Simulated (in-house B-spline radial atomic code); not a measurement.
**Au⁴⁺: excited configurations**

How much energy does it take to promote electrons of Au⁴⁺ to other shells? Each configuration is solved by itself and compared with the reference.

Method: scalar-relativistic (spin-free one-electron X2C) PBE0, spin-polarised, spherical density, exact exchange averaged over the configuration, Fermi nucleus, basis-set limit. Code: in-house B-spline radial atomic code version 1.

**1. The atom as given**

| Quantity | Value |
| --- | --- |
| element | gold (Z = 79) |
| charge | +4 |
| electrons | 75 |
| configuration | [Xe] 4f14 5d7 |
| Hamiltonian | scalar-relativistic (X2C) |
| nucleus | Fermi, rms radius 5.437 fm |

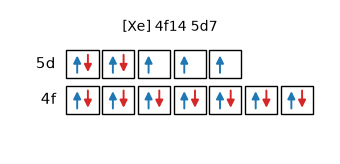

Outer shells as boxes.

Where spins are not typed, each open shell is filled with up spins first.

Input settings:

```ini
Z = 79
electrons = 75.0
configuration = [Xe] 4f14 5d7
hamiltonian = x2c
method = pbe0
spin_polarised = True
nucleus = fermi
rms_radius = 5.4371
mass_number = 197
atomic_mass = 196.966570103
speed_of_light = 137.035999084
exact_exchange = averaged over the configuration
```

From the earlier run of the reference: total energy -19010.505108 hartree. Levels, eight at most:

```csv
orbital,occupation,energy (eV),<r> (bohr)
5s up,1,-166.46,0.9277
5s down,1,-163.98,0.9231
4f up,7,-140.04,0.4980
4f down,7,-139.58,0.4963
5p up,3,-116.93,1.056
5p down,3,-113.65,1.052
5d up,5,-58.156,1.376
5d down,2,-55.543,1.385
```

**2. [Kr] 4d9 4f14 5s2 5p6 5d7 6f1**

The settings differ from step 1 so:

```diff
@@ -2,3 +2,3 @@
 electrons = 75.0
-configuration = [Xe] 4f14 5d7
+configuration = [Kr] 4d9 4f14 5s2 5p6 5d7 6f1
 hamiltonian = x2c
```

Command:

```
> python run_scf.py task.json out
```

task.json lists these runs, among others, and the program works through them in turn.

From the run's result record (rounded, not every field):

```text
status: converged
scf [iteration, energy, orbital gradient]:
  - [1, -18992.0836867, 0.682]
  - [2, -18995.2020497, 0.221]
  - [3, -18996.4504813, 0.0466]
  - [4, -18996.4929976, 0.0166]
  - [5, -18996.4986608, 0.00612]
  - [6, -18996.4992513, 0.000345]
  - [7, -18996.4992515, 0.000251]
  - [8, -18996.4992527, 2.85e-05]
  - [9, -18996.4992527, 2.33e-06]
  - [10, -18996.4992527, 4.65e-07]
energy [hartree]: {"total": -18996.4992527, "kinetic": 21835.5979724, "nuclear": -47671.1100845, "coulomb": 7204.8091038, "exact_exchange": -89.705660305, "xc": -276.090584017}
orbitals [hartree, bohr; first row names the columns]:
  - ["name", "occ", "eps", "<r>"]
  - ["1s up", 1.0, -2966.7042, 0.016023]
  - ["1s down", 1.0, -2966.7036, 0.016023]
  - ["2s up", 1.0, -527.39668, 0.070255]
  - ["2s down", 1.0, -527.34455, 0.070253]
  - ["2p up", 3.0, -458.39868, 0.063608]
  - ["2p down", 3.0, -458.3515, 0.063605]
  - ["3s up", 1.0, -127.43043, 0.18318]
  - ["3s down", 1.0, -127.40788, 0.18316]
  - ["3p up", 3.0, -107.22217, 0.18414]
  - ["3p down", 3.0, -107.19648, 0.18411]
  - ["3d up", 5.0, -84.695534, 0.16758]
  - ["3d down", 5.0, -84.648257, 0.16763]
  - ["4s up", 1.0, -30.29803, 0.40601]
  - ["4s down", 1.0, -30.187945, 0.40611]
  - ["4p up", 3.0, -23.580194, 0.43071]
  - ["4p down", 3.0, -23.461659, 0.4309]
  - ["4d up", 5.0, -15.245515, 0.4552]
  - ["4d down", 4.0, -15.155138, 0.4554]
  - ["4f up", 7.0, -6.0663254, 0.48757]
  - ["4f down", 7.0, -5.9782826, 0.48713]
  - ["5s up", 1.0, -6.7161207, 0.91206]
  - ["5s down", 1.0, -6.600852, 0.90886]
  - ["5p up", 3.0, -4.8355312, 1.0308]
  - ["5p down", 3.0, -4.6948461, 1.0279]
  - ["5d up", 5.0, -2.5674503, 1.3044]
  - ["5d down", 2.0, -2.4560661, 1.3138]
  - ["6f up", 1.0, -0.54313764, 5.2412]
sum_r [bohr^k]: {"-1": 626.8597, "1": 40.40618, "2": 62.44363}
energy_minus_base [hartree]: 14.0058552
```

Wall time 0.38 s (1 thread, shared host).

energy_minus_base is the energy less that of the reference run.

**3. Run with [Xe] 4f14 5d6 6s1**

The settings differ from step 2 so:

```diff
@@ -2,3 +2,3 @@
 electrons = 75.0
-configuration = [Kr] 4d9 4f14 5s2 5p6 5d7 6f1
+configuration = [Xe] 4f14 5d6 6s1
 hamiltonian = x2c
```

Results of the run:

```text
status: converged
scf [iteration, energy, orbital gradient]:
  - [1, -19007.3223416, 0.688]
  - [2, -19009.7789774, 0.141]
  - [3, -19010.152441, 0.036]
  - [4, -19010.1814556, 0.0124]
  - [5, -19010.1847556, 0.00466]
  - [6, -19010.1852079, 0.000574]
  - [7, -19010.1852101, 0.000378]
  - [8, -19010.1852128, 2.22e-05]
  - [9, -19010.1852129, 2.25e-06]
  - [10, -19010.1852129, 7.27e-08]
energy [hartree]: {"total": -19010.1852129, "kinetic": 21849.3601353, "nuclear": -47753.1060221, "coulomb": 7261.22035567, "exact_exchange": -90.5197223197, "xc": -277.139959355}
orbitals [hartree, bohr; first row names the columns]:
  - ["name", "occ", "eps", "<r>"]
  - ["1s up", 1.0, -2965.6624, 0.016023]
  - ["1s down", 1.0, -2965.6602, 0.016023]
  - ["2s up", 1.0, -526.35336, 0.070259]
  - ["2s down", 1.0, -526.33499, 0.070258]
  - ["2p up", 3.0, -457.35098, 0.063612]
  - ["2p down", 3.0, -457.33505, 0.063611]
  - ["3s up", 1.0, -126.51337, 0.18321]
  - ["3s down", 1.0, -126.50547, 0.18321]
  - ["3p up", 3.0, -106.30257, 0.18418]
  - ["3p down", 3.0, -106.29467, 0.18417]
  - ["3d up", 5.0, -83.75449, 0.16765]
  - ["3d down", 5.0, -83.740196, 0.16766]
  - ["4s up", 1.0, -29.471665, 0.407]
  - ["4s down", 1.0, -29.450379, 0.40707]
  - ["4p up", 3.0, -22.773759, 0.43231]
  - ["4p down", 3.0, -22.754312, 0.43231]
  - ["4d up", 5.0, -14.4608, 0.45829]
  - ["4d down", 5.0, -14.435831, 0.45824]
  - ["5s up", 1.0, -6.2937196, 0.92478]
  - ["5s down", 1.0, -6.157497, 0.91901]
  - ["5p up", 3.0, -4.461393, 1.0519]
  - ["5p down", 3.0, -4.2875679, 1.0435]
  - ["4f up", 7.0, -5.318911, 0.49783]
  - ["4f down", 7.0, -5.2935451, 0.4955]
  - ["5d up", 5.0, -2.2765004, 1.3557]
  - ["5d down", 1.0, -2.1274919, 1.3586]
  - ["6s up", 1.0, -1.7769101, 2.1155]
sum_r [bohr^k]: {"-1": 627.8981, "1": 37.02884, "2": 35.84623}
energy_minus_base [hartree]: 0.319894988
```

Run time: 0.34 s. Hardware: 1 thread, shared host.

**4. Run with [Kr] 4d10 4f14 5s2 5p5 5d7 6s1**

The settings differ from step 3 so:

```diff
@@ -2,3 +2,3 @@
 electrons = 75.0
-configuration = [Xe] 4f14 5d6 6s1
+configuration = [Kr] 4d10 4f14 5s2 5p5 5d7 6s1
 hamiltonian = x2c
```

Results of the run:

```text
status: converged
scf [iteration, energy, orbital gradient]:
  - [1, -19004.5364504, 0.688]
  - [2, -19007.3716174, 0.168]
  - [3, -19007.9844338, 0.0399]
  - [4, -19008.0256764, 0.0133]
  - [5, -19008.0300367, 0.00541]
  - [6, -19008.0307248, 0.000646]
  - [7, -19008.0307273, 0.000501]
  - [8, -19008.0307318, 2.44e-05]
  - [9, -19008.0307318, 2.68e-06]
  - [10, -19008.0307318, 9e-08]
energy [hartree]: {"total": -19008.0307318, "kinetic": 21846.5979097, "nuclear": -47740.7363524, "coulomb": 7253.39950166, "exact_exchange": -90.294610475, "xc": -276.997180257}
orbitals [hartree, bohr; first row names the columns]:
  - ["name", "occ", "eps", "<r>"]
  - ["1s up", 1.0, -2965.8155, 0.016023]
  - ["1s down", 1.0, -2965.8065, 0.016023]
  - ["2s up", 1.0, -526.47311, 0.070258]
  - ["2s down", 1.0, -526.45479, 0.070257]
  - ["2p up", 3.0, -457.47416, 0.063611]
  - ["2p down", 3.0, -457.45522, 0.06361]
  - ["3s up", 1.0, -126.62752, 0.18321]
  - ["3s down", 1.0, -126.61599, 0.1832]
  - ["3p up", 3.0, -106.41721, 0.18418]
  - ["3p down", 3.0, -106.4044, 0.18418]
  - ["3d up", 5.0, -83.867529, 0.16765]
  - ["3d down", 5.0, -83.851773, 0.16765]
  - ["4s up", 1.0, -29.585548, 0.40699]
  - ["4s down", 1.0, -29.55724, 0.40706]
  - ["4p up", 3.0, -22.887631, 0.43229]
  - ["4p down", 3.0, -22.85987, 0.43237]
  - ["4d up", 5.0, -14.57387, 0.45822]
  - ["4d down", 5.0, -14.543915, 0.45797]
  - ["4f up", 7.0, -5.4294916, 0.49714]
  - ["4f down", 7.0, -5.3975463, 0.49453]
  - ["5s up", 1.0, -6.3803946, 0.9214]
  - ["5s down", 1.0, -6.1942684, 0.91727]
  - ["5p up", 3.0, -4.5341055, 1.0459]
  - ["5p down", 2.0, -4.3489714, 1.0412]
  - ["5d up", 5.0, -2.322095, 1.34]
  - ["5d down", 2.0, -2.1637445, 1.3518]
  - ["6s up", 1.0, -1.7886175, 2.1039]
sum_r [bohr^k]: {"-1": 627.7421, "1": 37.19889, "2": 36.30465}
energy_minus_base [hartree]: 2.47437605
```

Run time: 0.36 s. Hardware: 1 thread, shared host.

**5. Configuration [Xe] 4f13 5d7 6f1**

The settings differ from step 4 so:

```diff
@@ -2,3 +2,3 @@
 electrons = 75.0
-configuration = [Kr] 4d10 4f14 5s2 5p5 5d7 6s1
+configuration = [Xe] 4f13 5d7 6f1
 hamiltonian = x2c
```

Results of the run:

```text
status: converged
scf [iteration, energy, orbital gradient]:
  - [1, -19001.2676584, 0.687]
  - [2, -19004.4188493, 0.217]
  - [3, -19005.6039878, 0.0469]
  - [4, -19005.6459179, 0.0165]
  - [5, -19005.6515394, 0.00603]
  - [6, -19005.6521218, 0.000283]
  - [7, -19005.6521219, 0.00018]
  - [8, -19005.6521225, 3.32e-05]
  - [9, -19005.6521225, 2.29e-06]
  - [10, -19005.6521225, 4.44e-07]
energy [hartree]: {"total": -19005.6521225, "kinetic": 21845.3219738, "nuclear": -47694.4789373, "coulomb": 7209.76640513, "exact_exchange": -89.95052807, "xc": -276.311036026}
orbitals [hartree, bohr; first row names the columns]:
  - ["name", "occ", "eps", "<r>"]
  - ["1s up", 1.0, -2966.4024, 0.016023]
  - ["1s down", 1.0, -2966.4027, 0.016023]
  - ["2s up", 1.0, -527.1315, 0.070262]
  - ["2s down", 1.0, -527.11631, 0.070261]
  - ["2p up", 3.0, -458.12391, 0.063616]
  - ["2p down", 3.0, -458.11032, 0.063615]
  - ["3s up", 1.0, -127.3797, 0.18323]
  - ["3s down", 1.0, -127.3395, 0.1832]
  - ["3p up", 3.0, -107.16892, 0.1842]
  - ["3p down", 3.0, -107.12573, 0.18416]
  - ["3d up", 5.0, -84.612184, 0.16769]
  - ["3d down", 5.0, -84.567371, 0.16764]
  - ["4s up", 1.0, -30.260395, 0.40606]
  - ["4s down", 1.0, -30.183573, 0.40617]
  - ["4p up", 3.0, -23.54188, 0.43082]
  - ["4p down", 3.0, -23.465112, 0.43095]
  - ["4d up", 5.0, -15.20712, 0.45545]
  - ["4d down", 5.0, -15.119154, 0.45575]
  - ["5s up", 1.0, -6.7098511, 0.91273]
  - ["5s down", 1.0, -6.5926334, 0.9095]
  - ["5p up", 3.0, -4.8314687, 1.0316]
  - ["5p down", 3.0, -4.6891688, 1.0288]
  - ["4f up", 7.0, -6.0481821, 0.48776]
  - ["4f down", 6.0, -5.9758484, 0.48724]
  - ["5d up", 5.0, -2.5657547, 1.3055]
  - ["5d down", 2.0, -2.4543424, 1.3147]
  - ["6f up", 1.0, -0.54323511, 5.2407]
sum_r [bohr^k]: {"-1": 627.1544, "1": 40.39416, "2": 62.43179}
energy_minus_base [hartree]: 4.85298535
```

Run time: 0.38 s. Hardware: 1 thread, shared host.

**6. Configuration [Xe] 4f14 5d6 6p1**

The settings differ from step 5 so:

```diff
@@ -2,3 +2,3 @@
 electrons = 75.0
-configuration = [Xe] 4f13 5d7 6f1
+configuration = [Xe] 4f14 5d6 6p1
 hamiltonian = x2c
```

Results of the run:

```text
status: converged
scf [iteration, energy, orbital gradient]:
  - [1, -19006.8549706, 0.688]
  - [2, -19009.3436894, 0.146]
  - [3, -19009.7238083, 0.037]
  - [4, -19009.7536079, 0.0128]
  - [5, -19009.7569872, 0.00459]
  - [6, -19009.7574516, 0.000557]
  - [7, -19009.7574538, 0.00037]
  - [8, -19009.7574565, 2.57e-05]
  - [9, -19009.7574565, 1.87e-06]
  - [10, -19009.7574565, 2.99e-08]
energy [hartree]: {"total": -19009.7574565, "kinetic": 21848.5809051, "nuclear": -47747.8525707, "coulomb": 7257.04003777, "exact_exchange": -90.4544610269, "xc": -277.071367578}
orbitals [hartree, bohr; first row names the columns]:
  - ["name", "occ", "eps", "<r>"]
  - ["1s up", 1.0, -2965.719, 0.016023]
  - ["1s down", 1.0, -2965.7182, 0.016023]
  - ["2s up", 1.0, -526.40821, 0.070259]
  - ["2s down", 1.0, -526.39081, 0.070258]
  - ["2p up", 3.0, -457.40663, 0.063612]
  - ["2p down", 3.0, -457.39047, 0.063611]
  - ["3s up", 1.0, -126.56836, 0.18321]
  - ["3s down", 1.0, -126.56164, 0.18321]
  - ["3p up", 3.0, -106.35861, 0.18418]
  - ["3p down", 3.0, -106.35075, 0.18417]
  - ["3d up", 5.0, -83.810469, 0.16765]
  - ["3d down", 5.0, -83.796191, 0.16766]
  - ["4s up", 1.0, -29.526225, 0.40701]
  - ["4s down", 1.0, -29.506675, 0.40707]
  - ["4p up", 3.0, -22.829833, 0.43229]
  - ["4p down", 3.0, -22.81058, 0.43231]
  - ["4d up", 5.0, -14.516628, 0.45827]
  - ["4d down", 5.0, -14.492029, 0.45823]
  - ["5s up", 1.0, -6.3457945, 0.92498]
  - ["5s down", 1.0, -6.2122725, 0.91889]
  - ["5p up", 3.0, -4.5152364, 1.0498]
  - ["5p down", 3.0, -4.3418232, 1.043]
  - ["4f up", 7.0, -5.3746302, 0.49779]
  - ["4f down", 7.0, -5.3496093, 0.49546]
  - ["5d up", 5.0, -2.3225755, 1.3496]
  - ["5d down", 1.0, -2.1784079, 1.3537]
  - ["6p up", 1.0, -1.3704389, 2.501]
sum_r [bohr^k]: {"-1": 627.8286, "1": 37.37031, "2": 37.69093}
energy_minus_base [hartree]: 0.747651379
```

It took 0.37 s on 1 thread, shared host.

**7. Run with [Kr] 4d10 4f14 5s2 5p5 5d7 6d1**

The settings differ from step 6 so:

```diff
@@ -2,3 +2,3 @@
 electrons = 75.0
-configuration = [Xe] 4f14 5d6 6p1
+configuration = [Kr] 4d10 4f14 5s2 5p5 5d7 6d1
 hamiltonian = x2c
```

Results of the run:

```text
status: converged
scf [iteration, energy, orbital gradient]:
  - [1, -19003.5345874, 0.688]
  - [2, -19006.4476967, 0.162]
  - [3, -19007.0552868, 0.0431]
  - [4, -19007.1000374, 0.0153]
  - [5, -19007.1053505, 0.0053]
  - [6, -19007.1060541, 0.00051]
  - [7, -19007.1060556, 0.000459]
  - [8, -19007.1060593, 2.67e-05]
  - [9, -19007.1060593, 1.95e-06]
  - [10, -19007.1060593, 8.12e-08]
energy [hartree]: {"total": -19007.1060593, "kinetic": 21845.2065656, "nuclear": -47728.0511187, "coulomb": 7242.8162528, "exact_exchange": -90.223661165, "xc": -276.854097832}
orbitals [hartree, bohr; first row names the columns]:
  - ["name", "occ", "eps", "<r>"]
  - ["1s up", 1.0, -2965.964, 0.016023]
  - ["1s down", 1.0, -2965.9575, 0.016023]
  - ["2s up", 1.0, -526.61525, 0.070258]
  - ["2s down", 1.0, -526.59756, 0.070257]
  - ["2p up", 3.0, -457.61715, 0.063611]
  - ["2p down", 3.0, -457.59817, 0.06361]
  - ["3s up", 1.0, -126.76868, 0.18321]
  - ["3s down", 1.0, -126.75881, 0.1832]
  - ["3p up", 3.0, -106.5593, 0.18418]
  - ["3p down", 3.0, -106.54719, 0.18418]
  - ["3d up", 5.0, -84.009848, 0.16765]
  - ["3d down", 5.0, -83.994086, 0.16765]
  - ["4s up", 1.0, -29.725959, 0.407]
  - ["4s down", 1.0, -29.700126, 0.40706]
  - ["4p up", 3.0, -23.029374, 0.43226]
  - ["4p down", 3.0, -23.002731, 0.43237]
  - ["4d up", 5.0, -14.715848, 0.45817]
  - ["4d down", 5.0, -14.686576, 0.45795]
  - ["4f up", 7.0, -5.5710339, 0.49706]
  - ["4f down", 7.0, -5.5399013, 0.49445]
  - ["5s up", 1.0, -6.5162207, 0.92165]
  - ["5s down", 1.0, -6.3339671, 0.91708]
  - ["5p up", 3.0, -4.6716897, 1.0428]
  - ["5p down", 2.0, -4.4878772, 1.0404]
  - ["5d up", 5.0, -2.4465009, 1.325]
  - ["5d down", 2.0, -2.2966524, 1.3424]
  - ["6d up", 1.0, -0.91962744, 3.3467]
sum_r [bohr^k]: {"-1": 627.5786, "1": 38.33591, "2": 43.48416}
energy_minus_base [hartree]: 3.39904851
```

Wall time 0.39 s (1 thread, shared host).

**8. All configurations in order**

| net move | configuration | 2|M_S|+1 | energy above the reference (eV) | largest <r> (bohr) |
| --- | --- | --- | --- | --- |
| 5d → 6s | [Xe] 4f14 5d6 6s1 | 6 | 8.705 | 2.12 |
| 5d → 6p | [Xe] 4f14 5d6 6p1 | 6 | 20.345 | 2.50 |
| 5p → 6s | [Kr] 4d10 4f14 5s2 5p5 5d7 6s1 | 6 | 67.331 | 2.10 |
| 5p → 6d | [Kr] 4d10 4f14 5s2 5p5 5d7 6d1 | 6 | 92.493 | 3.35 |
| 4f → 6f | [Xe] 4f13 5d7 6f1 | 6 | 132.06 | 5.24 |
| 4d → 6f | [Kr] 4d9 4f14 5s2 5p6 5d7 6f1 | 6 | 381.12 | 5.24 |

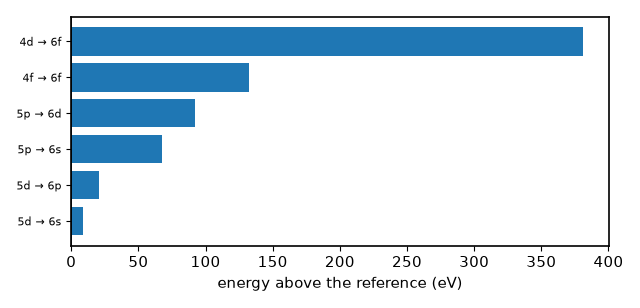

Energy of each configuration above the reference.

**Reading.** At the bottom stands 5d → 6s (8.705 eV), at the top 4d → 6f (381.12 eV). 3 of them lie more than 60 % above minus the reference's highest level (55.543 eV), in the range where a state can decay by emitting an electron. Two partly filled shells share a symmetry and can mix in the average, which may lower the energy, for: 4d → 6f. The reference has 2|M_S|+1 = 4; 6 of the configurations differ from it in spin. These are spherical averages at the typed spins, not spectroscopic levels.
